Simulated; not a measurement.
# Se on W(110): the work function

The potential energy of an electron, averaged over planes parallel to the surface, for a clean slab of W(110) and one with Se on its upper face (PBE). Zero is each slab's Fermi level.

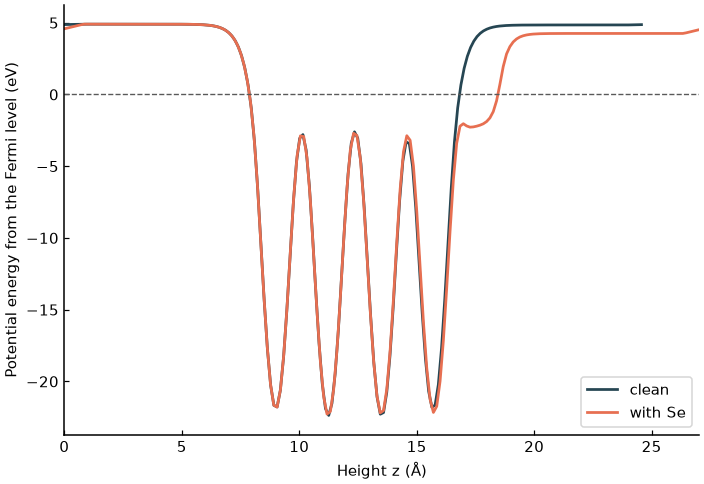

There is one Se atom to 14.1 Å² of surface. Se lowers the work function of the covered face from 4.84 to 4.25 eV; the bare lower face of the same slab stays at 4.90 eV. A drop means that the layer carries a dipole with its positive end outwards, of 0.05 e Å for each adsorbate. The slopes at the cell's edges are the counter-step of the dipole correction.

Values given without a source come from calculations.

Measured cost of the runs behind these results (PBE, cutoff 420 eV), all on 4 threads of Arm Neoverse V1, shared host:

| run | formula | atoms | k-mesh | wall time |
| --- | --- | --- | --- | --- |
| relaxation of atoms | W | 4 | 12×12×1 | 29 s |
| relaxation of atoms and DOS | W8Se | 18 | 6×6×1 | 7.8 min |
